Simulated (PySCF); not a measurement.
CH2OSi (SMILES C1O[Si]1)

```
atom    x (Å)    y (Å)    z (Å)
   C  -0.2735   0.4735   0.1394
   O   1.0626   0.1864  -0.4219
  Si  -0.0691  -0.4042  -1.5131
   H  -0.4567  -0.0646   1.0704
   H  -0.4702   1.5439   0.2143
```

Geometry: B3LYP/6-31G*.

Level of theory: Gaussian-basis quantum chemistry of an isolated molecule with PySCF, energy and nuclear gradient, functional PBE0 in PySCF 2.14.0.

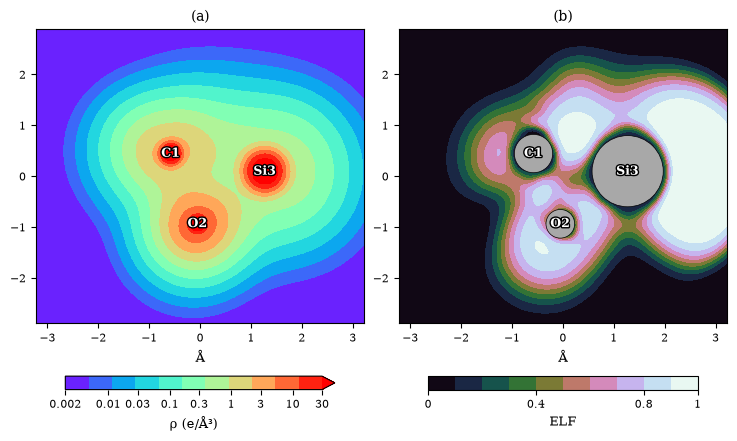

Figure 1. (a) total electron density; (b) ELF on the plane of atoms C1, Si3 and O2. Grey discs cover the atomic cores in the ELF map.

**Describe what can be read from this map.**

The plane passes through C, O and Si nuclei. C–O (1.48 Å): ρ at the midpoint is about 1.7 e/Å³, with its minimum of 1.5 e/Å³ about 0.6 Å from C; the ELF peaks at about 0.80 between the atoms (a shared but strongly polarised pair). Si–O (1.68 Å): ρ is about 1.1 e/Å³ halfway; the ELF peaks at about 0.85 between the atoms: a polar covalent bond. C–Si (1.88 Å): ρ is about 0.82 e/Å³ halfway; the ELF peaks at about 0.80 between the atoms, as expected for a covalent bond. The ELF also peaks beside O2 and Si3, away from the bonds: lone-pair regions.

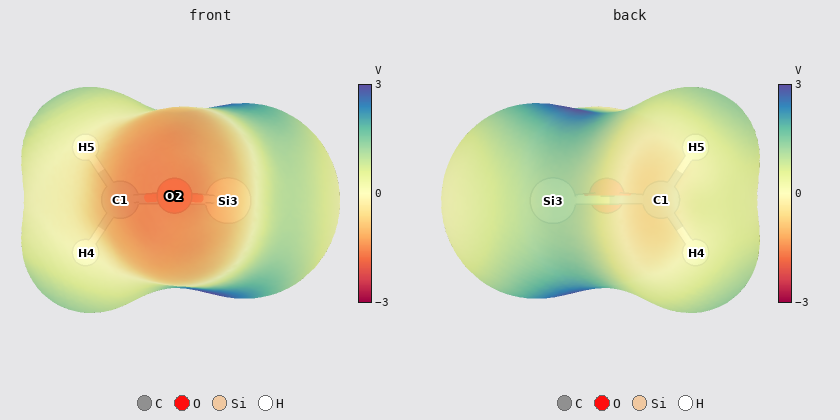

Figure 2. The molecular electrostatic potential painted on the density surface at 0.004 e/bohr³, seen from the front and from behind; the colour scale runs from red (negative) to blue (positive).

**Where is the surface potential most negative and most positive?**

The most negative region (about −1.6 V, or −37 kcal/mol for a unit charge) lies over O2, the most positive (about +2.9 V, or +67 kcal/mol for a unit charge) over Si3. O2 is a likely acceptor of a hydrogen bond.

**How polar is the molecule by this calculation?**

Its dipole moment is 1.48 D.

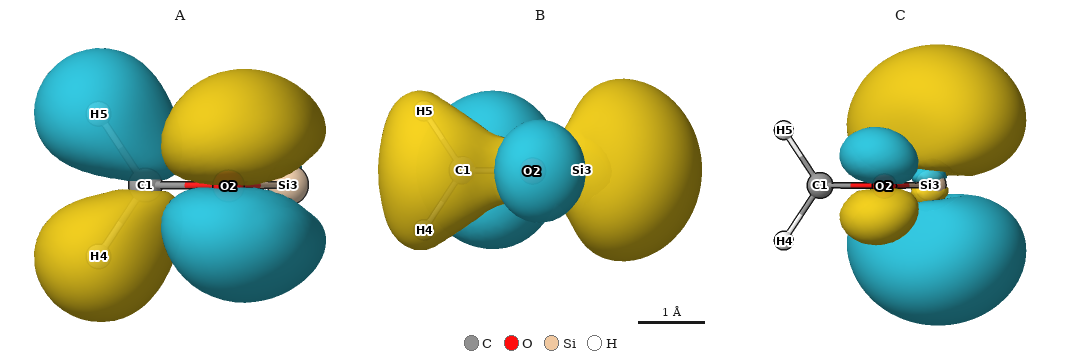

Figure 3. Three frontier orbitals at ±0.1 Å⁻³ᐟ² (yellow and cyan are the two phases), in no order.

**Order the three orbitals by energy and name them.**

A is the HOMO−1 (−8.74 eV). It lies mainly on O2 (about 55 %), C1 (about 15 %), H4 (about 10 %) and H5 (about 10 %). B is the HOMO (−7.02 eV). By Hirshfeld shares it lies mainly on Si3 (about 45 %), C1 (about 35 %) and O2 (about 15 %). C is the LUMO (−2.27 eV). By Hirshfeld shares it lies mainly on Si3 (about 85 %) and O2 (about 10 %).

**What is the HOMO–LUMO gap?**

4.75 eV between the orbital energies.

Run time: the PySCF run behind this (5 atoms in its input) took 7.2 s of wall time on 2 threads of Arm Neoverse V2. The host was shared with other jobs, which can slow a run.
